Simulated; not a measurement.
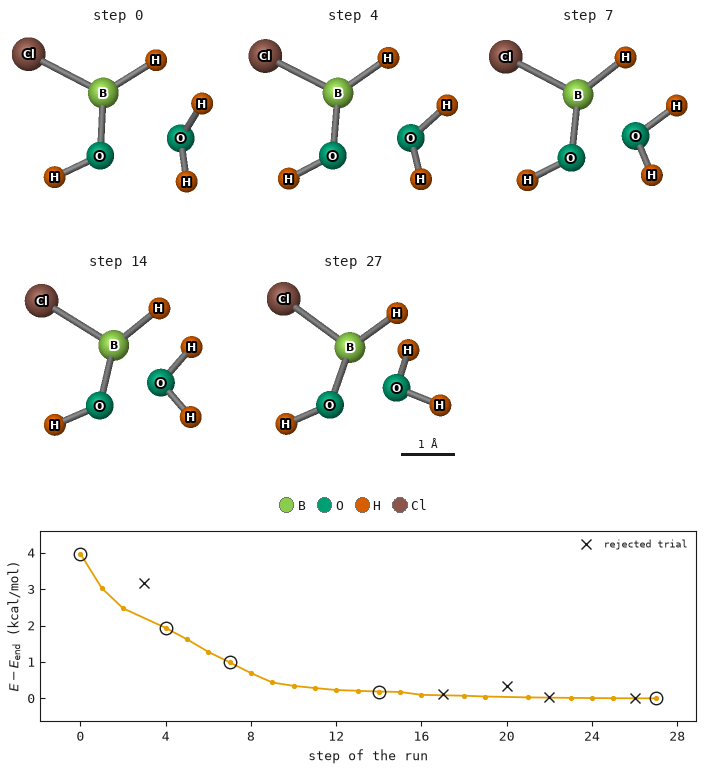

Frames of a relaxation of BH4O2Cl, marked on the history of the run. The picture is a ball-and-stick view, seen from a free direction.

The run was meant to prepare an end point of a later path (reaction) calculation, from a guessed geometry; whether the relaxed structure still is that end point isn't judged here.

All numbers below come from an electronic-structure code, RKS PBE0/6-31G*. Settings: no spin polarisation; force threshold 0.03 eV/Å; at most 50 steps.

> What happens along the run?

Over 22 accepted moves (27 points after the start) the energy falls by 3.97 kcal/mol. Largest force component: 0.81 eV/Å at the start, 0.011 eV/Å at the end. The line search rejected the trial steps at points 3, 17, 20, 22, 26 of the run, counted from 0. The forces were under the threshold at step 23 (counted from 0), but the run went on from there. The atom that moves furthest after the best rigid fit is an H atom (0.93 Å). Largest moves by element: H 0.93 Å, O 0.58 Å, Cl 0.45 Å, B 0.28 Å. Among the contacts that change: B–O 2.608 → 1.896 Å, B–Cl 1.769 → 1.830 Å, B–O 1.349 → 1.368 Å, H–O 0.984 → 0.970 Å. Among the angles between lasting bonds that change: H–O–H 102.8° → 106.5°, Cl–B–H 119.0° → 115.4°, Cl–B–O 121.8° → 119.0°. From step 0 to 4: an H atom moves most (0.37 Å), energy −2.03 kcal/mol. From step 4 to 7: an O atom moves most (0.28 Å), energy −0.95 kcal/mol. From step 7 to 14: an H atom moves most (0.30 Å), energy −0.80 kcal/mol. From step 14 to 27: H atoms move most (0.37 Å), energy −0.19 kcal/mol.

Run time: the PBE0/6-31G* relaxation behind this (8 atoms in its input) took 28 s of wall time on one thread of AMD EPYC 9R45 (Zen 5), with a peak memory of 0.16 GiB. Command: `dft run input.yaml --threads 1 --pin off --max-ram 2048MiB --backend cpu --events-out ev --progress --plain --runs-dir out`. The host was shared, so the time is rough. The program was a development build.
